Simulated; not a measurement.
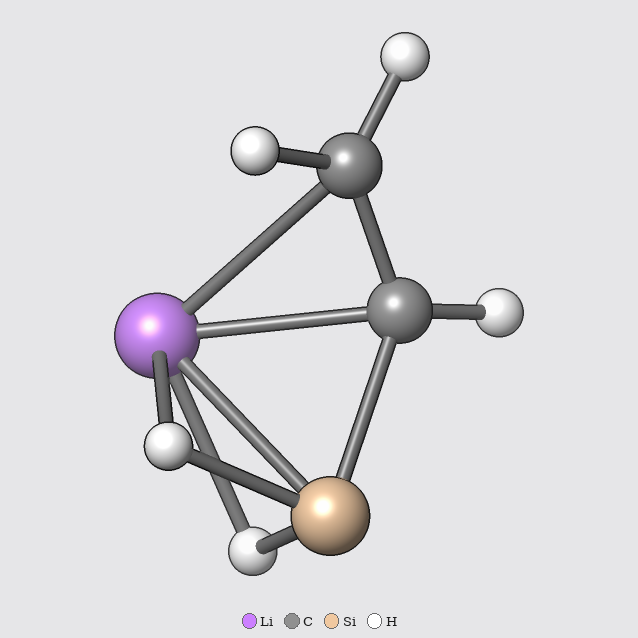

The geometry was computed by an optimisation with PBE0-D4/def2-TZVP. No frequency run is at hand to confirm it as a minimum. Properties computed with RKS PBE-D4/def2-TZVPP.

What does the calculation give?

The species is C2H5LiSi.
- dispersion correction: −15.3 kJ/mol

Run time: the PBE-D4/def2-TZVPP run behind this (9 atoms in its input) took 2.4 s on 2 threads of Arm Neoverse V1. The host was shared, so the time is rough. The program was a development build.
